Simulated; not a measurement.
# SiC/MoS2/Mg: a contact from a semiconductor to a metal, part 2 of 6

Aim: where the metal's Fermi level sits in the semiconductor's gap in SiC/MoS2/Mg, and what the stack passes. The semiconductor is SiC zinc blende(111), undoped, with its far face capped by hydrogen, and the metal is Mg hcp(0001), with MoS2 3R layers between them (two layers in the relaxed core). After relaxation the nearest pair at the metal is Mg–S at 2.86 Å, at a slant. The common net has a side of 3.097 Å, which strains the semiconductor by +0.0 %, the layer between by -2.3 % and the metal by -2.9 %, against typed lattice constants near PBE's. The first steps treat the bulk crystals alone.

PBE+D3(BJ) DFT, plane waves, PAW files (the session's first sound run).

So far: Starting point; Layer spacing of the electrode, 6 atoms, electrode SiC zinc blende(111).

**3. Layer spacing of the electrode, 2 atoms, electrode Mg hcp(0001)**

System of this step: Mg. Symmetry: P6_3/mmc, No. 194, hexagonal system. The conventional cell has a = 3.097 Å, b = 3.097 Å, c = 5.296 Å, α = 90.00°, β = 90.00°, γ = 120.00°. Nearest to Mg lie 12 Mg at 3.10 to 3.20 Å.

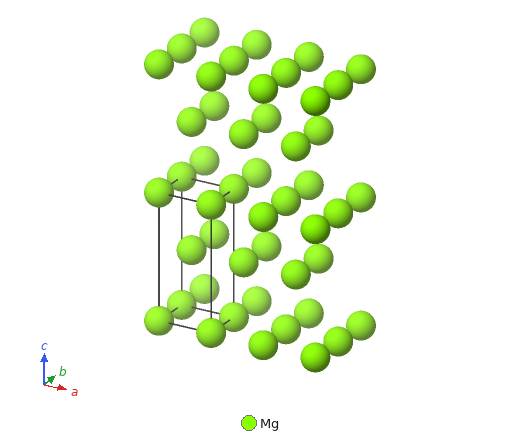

The cell of this step (magnesium green). 3×2×2 cells are drawn. Some periodic images of atoms are drawn too.

The electrode is held to the junction's net and relaxed along the normal; its spacing is used for the ideal lead layers.

input.yaml reads:

```yaml
crystal:
  lattice:
    - [3.097, 0.0, 0.0]
    - [-1.5485, 2.6820806755, 0.0]
    - [0.0, 0.0, 5.295915047]
  atoms:
    - { symbol: Mg, position: [0.0, 0.0, 0.0] }
    - { symbol: Mg, position: [0.3333333333, 0.6666666667, 0.5] }
kpoints:
  mp_grid: { grid: [12, 12, 6] }
scf:
  occupations: { method: fermi_dirac, width: 0.1 }
  max_iter: 150
hamiltonian:
  xc: pbe
  dispersion: d3bj
relax:
  f_tol: 0.01
  max_steps: 40
  cell: { fix: [a, b, angles] }
```

Started as:

```sh
$ dft run input.yaml --threads 4 --pin off --max-ram 10240MiB --backend cpu --events-out ev --progress --plain --runs-dir out
```

Numbers of over 12 decimals in the logs are rounded to 6 here.

What it wrote:

```text
[...]
Crystal: 2 atoms, lattice volume = 43.990 Å³
Basis set: ecut = 420 eV, 869 PW (Γ), exchange–correlation on 48×48×72 points (8 copies of the dense FFT grid, shifted against one another)
Bands: 14, of which v1, the nominal top of the filled ones, is band 10 counted from 1 (9 counted from 0)
Symmetry: 24 space group operations
[...]
k-points: 76 of 864
[...]
SCF iter   1: F=—  HF=-3848.181001 eV  |F-HF|=—  |Δ(HF+E_count)|=         —  Δρ=7.49e-4  dr2=2.72e-4  ethr=1.77e-3  ⟨swp⟩=5.1  Hψ=5342  notcnv=0
[...]
SCF iter   6: F=-3848.180727 eV  HF=-3848.180727 eV  |F-HF|=2.05e-9  |Δ(HF+E_count)|=   9.72e-8  Δρ=4.10e-6  dr2=7.23e-9  ethr=5.00e-10  ⟨swp⟩=4.0  Hψ=3081  notcnv=0
SCF 1 converged in 6 iterations: F = -3848.180727 eV  dr2 = 7.23e-9
[...]
relax step   1: F+E_penalty+E_count = -3848.18072681 eV  Δ(F+E_penalty+E_count) = +0.000e0 eV  max|allowed force component| = 4.857e-17 eV/Å  Δτ_max = 0.0000 Å  P = -0.284 GPa  Ω = 43.990 Å³  fix = [a, b, alpha, beta, gamma]  reactions: a +1.019, b +1.019 GPa  (6 SCF iters, dr2 threshold 1.00e-7 eV, accepted)
Crystal: 2 atoms, lattice volume = 42.780 Å³
Basis set: ecut = 420 eV, 833 PW (Γ), exchange–correlation on 48×48×72 points (8 copies of the dense FFT grid, shifted against one another)
[...]
SCF iter   4: F=-3848.196692 eV  HF=-3848.196692 eV  |F-HF|=3.18e-10  |Δ(HF+E_count)|=   1.73e-8  Δρ=1.22e-6  dr2=5.69e-10  ethr=1.93e-10  ⟨swp⟩=2.0  Hψ=3359  notcnv=0
SCF 2 converged in 4 iterations: F = -3848.196692 eV  dr2 = 5.69e-10
relax step   2: F+E_penalty+E_count = -3848.19669196 eV  Δ(F+E_penalty+E_count) = -1.597e-2 eV  max|allowed force component| = 7.286e-17 eV/Å  Δτ_max = 0.0000 Å  P = +0.689 GPa  Ω = 42.780 Å³  energy of the carried Pulay correction = +2.677e-5 eV  fix = [a, b, alpha, beta, gamma]  reactions: a +1.570, b +1.570 GPa  (4 SCF iters, dr2 threshold 2.00e-7 eV, accepted)
Crystal: 2 atoms, lattice volume = 42.065 Å³
Basis set: ecut = 420 eV, 809 PW (Γ), exchange–correlation on 48×48×72 points (8 copies of the dense FFT grid, shifted against one another)
[...]
SCF iter   3: F=-3848.197909 eV  HF=-3848.197909 eV  |F-HF|=7.62e-9  |Δ(HF+E_count)|=   8.85e-6  Δρ=5.26e-6  dr2=9.61e-9  ethr=1.00e-9  ⟨swp⟩=3.9  Hψ=4143  notcnv=0
SCF 3 converged in 3 iterations: F = -3848.197909 eV  dr2 = 9.61e-9
relax step   3: F+E_penalty+E_count = -3848.19790937 eV  Δ(F+E_penalty+E_count) = -1.217e-3 eV  max|allowed force component| = 6.476e-17 eV/Å  Δτ_max = 0.0000 Å  P = +1.395 GPa  Ω = 42.065 Å³  energy of the carried Pulay correction = +4.289e-5 eV  fix = [a, b, alpha, beta, gamma]  reactions: a +1.810, b +1.810 GPa  (3 SCF iters, dr2 threshold 2.00e-7 eV, accepted)
[...]
relax step   4: F+E_penalty+E_count = -3848.19832174 eV  Δ(F+E_penalty+E_count) = -4.124e-4 eV  max|allowed force component| = 8.558e-17 eV/Å  Δτ_max = 0.0000 Å  P = +1.142 GPa  Ω = 42.311 Å³  energy of the carried Pulay correction = +3.731e-5 eV  fix = [a, b, alpha, beta, gamma]  reactions: a +1.722, b +1.722 GPa  (3 SCF iters, dr2 threshold 2.00e-7 eV, accepted)
[...]
SCF iter   4: F=-3848.198281 eV  HF=-3848.198281 eV  |F-HF|=3.18e-12  |Δ(HF+E_count)|=  7.73e-12  Δρ=1.93e-7  dr2=3.08e-12  ethr=1.00e-12  ⟨swp⟩=5.0  Hψ=4060  notcnv=0
SCF 5 converged in 4 iterations: F = -3848.198281 eV  dr2 = 3.08e-12
relax step   5: F+E_penalty+E_count = -3848.19828055 eV  Δ(F+E_penalty+E_count) = +4.119e-5 eV  max|allowed force component| = 8.558e-17 eV/Å  Δτ_max = 0.0000 Å  P = +1.142 GPa  Ω = 42.311 Å³  fix = [a, b, alpha, beta, gamma]  reactions: a +1.722, b +1.722 GPa  stress off target by 1.68e-2 GPa on what of the cell is left free  SCF on the basis re-selected at this cell (its energy is not comparable with the rows above)  (4 SCF iters)
[...]
SCF converged after 4 iterations
Free energy (F): -3848.198281 eV
[...]
Internal energy: -3848.172778 eV  (E = F + TS)
E sigma→0 (E₀):  -3848.185529 eV
Entropy (-TS):   -0.025502 eV (-12.751 meV/atom)
Fermi energy:    6.323908 eV
[...]
--- Stress (GPa, compression-positive) ---
        1.722134       0.000000       0.000000
       -0.000000       1.722134       0.000000
        0.000000       0.000000      -0.016843
  P = ⅓ Tr σ = 1.1425 GPa (11.425 kbar)
--- Relaxed structure (4 steps of the walk, 4 accepted, 1 SCFs on fresh bases) ---
[...]
cell:  # Å, volume = 42.3113 Å³
    - [3.097000, 0, 0]
    - [-1.548500, 2.682081, 0]
    - [0, 0, 5.093819]
  atoms:
    - { symbol: Mg, position: [9.251858539620032e-18, -5.0885221963063393e-17, 0] }
    - { symbol: Mg, position: [0.333333, 0.666667, 0.500000] }
```

Wall time 2.2 s (4 threads of Arm Neoverse V2, shared host); peak memory 0.32 GiB; 7.7 s of CPU time.

Relaxation path:

| step | energy less that of the first step (eV) | largest force component (eV/Å) | pressure (GPa) | volume (Å³) |
| --- | --- | --- | --- | --- |
| 1 | 0.0000 | 0.0000 | -0.28 | 43.99 |
| 2 | -0.0160 | 0.0000 | 0.69 | 42.78 |
| 3 | -0.0172 | 0.0000 | 1.39 | 42.07 |
| 4 | -0.0176 | 0.0000 | 1.14 | 42.31 |
| 5* | -0.0176 | 0.0000 | 1.14 | 42.31 |

Relaxation steps marked * repeat the geometry before them on a plane-wave basis chosen anew for their cell, so energy and pressure can jump there.

The run keeps the 24 symmetry operations that it works with, so distortions that break them were not tested.

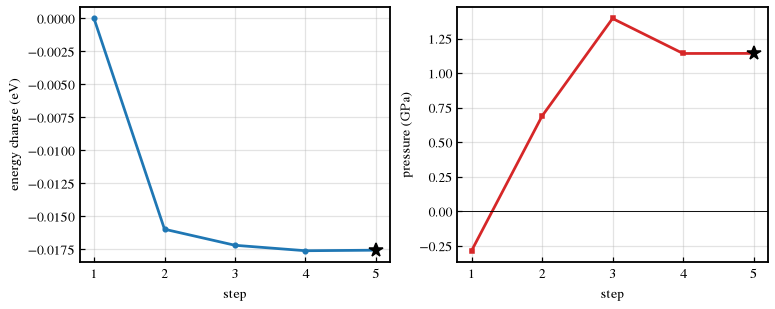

Energy and pressure along the relaxation. Stars mark steps on a basis chosen anew.

| conventional cell, symmetrised | before | after | change |
| --- | --- | --- | --- |
| a (Å) | 3.097 | 3.097 | -0.0 % |
| b (Å) | 3.097 | 3.097 | -0.0 % |
| c (Å) | 5.296 | 5.094 | -3.8 % |
| volume (Å³/atom) | 22.00 | 21.16 | -3.8 % |

Final coordinates:

```
Mg
1.0
     3.09700    0.00000    0.00000
    -1.54850    2.68208    0.00000
     0.00000    0.00000    5.09382
Mg
2
Direct
  0.00000 0.00000 0.00000
  0.33333 0.66667 0.50000
```

This step gave:

```yaml
free_energy: -3848.1983 eV
fermi_energy: 6.324 eV
pressure: 1.142 GPa
```

The cell shrank by 3.8 % in volume.

(Part 2 of 6 ends here.)

[Logs are printed without paths, hosts, clocks, repeated set-up lines and the standing remarks that a program may print on its own settings, such as how far it seeks lower states.]

[Hosts, paths, dates, database ids (printed as entryN), source tags and the programs' standing remarks are cut or masked in the printed files.]
